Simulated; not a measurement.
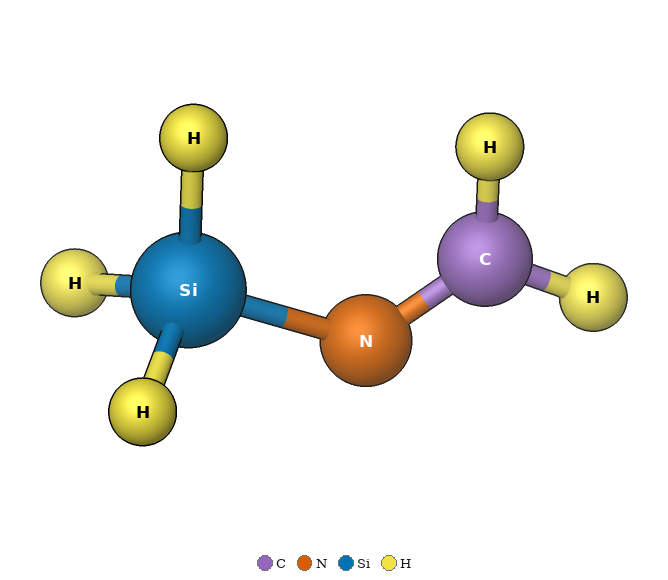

The geometry was computed by an optimisation with PBE0-D4/def2-TZVP. No frequency run is at hand to confirm it as a minimum. Properties computed with RKS PBE0-D4/def2-TZVPP.

Computed properties:

The species is CH5NSi.
- HOMO energy (Kohn–Sham orbital): −7.26 eV
- LUMO energy (Kohn–Sham orbital): −0.99 eV
- HOMO–LUMO gap: 6.27 eV
- dispersion correction: −10.2 kJ/mol

The PBE0-D4/def2-TZVPP run behind this (8 atoms in its input) took 2 s (wall time) on 2 threads of Arm Neoverse V1. The host was shared with other jobs. The program was a development build.
